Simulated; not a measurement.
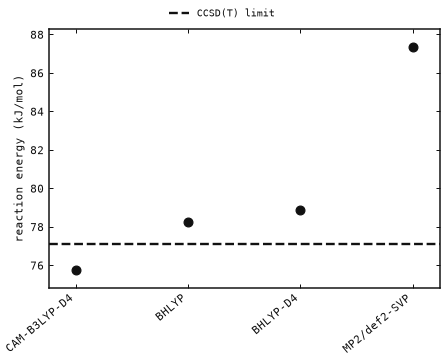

Electronic reaction energy of CH₅NSSi (S[SiH]1CN1) + C₂H₇N (CCN) → C₂H₇NSi (C[SiH]1CN1) + CH₅NS (NCS) (SMILES in brackets) at several levels (functionals in def2-TZVPP unless a basis is named), isolated molecules at PBE0-D4 triple-zeta geometries, minima by their frequencies, no zero-point or thermal terms. The line is frozen-core CCSD(T) at the basis limit (MP2 extrapolated from triple and quadruple zeta, plus CCSD(T) less MP2 in a smaller set). No dispersion term is added to BHLYP. The distance of MP2/def2-SVP to the limit includes basis error.

> What do zero-point energy and temperature add?

Zero-point change −5.1 kJ/mol; at 298.15 K and 1 bar the CCSD(T) limit plus thermal terms gives an enthalpy of reaction of 72.8 and a free energy of 70.5 kJ/mol (harmonic PBE0-D4 modes, ideal gas).

> Give the values.

```csv
level,kJ/mol,less CCSD(T) limit
CAM-B3LYP-D4,75.8,−1.3
BHLYP,78.2,1.2
BHLYP-D4,78.9,1.8
MP2/def2-SVP,87.4,10.3
CCSD(T) limit,77.1,0.0
```
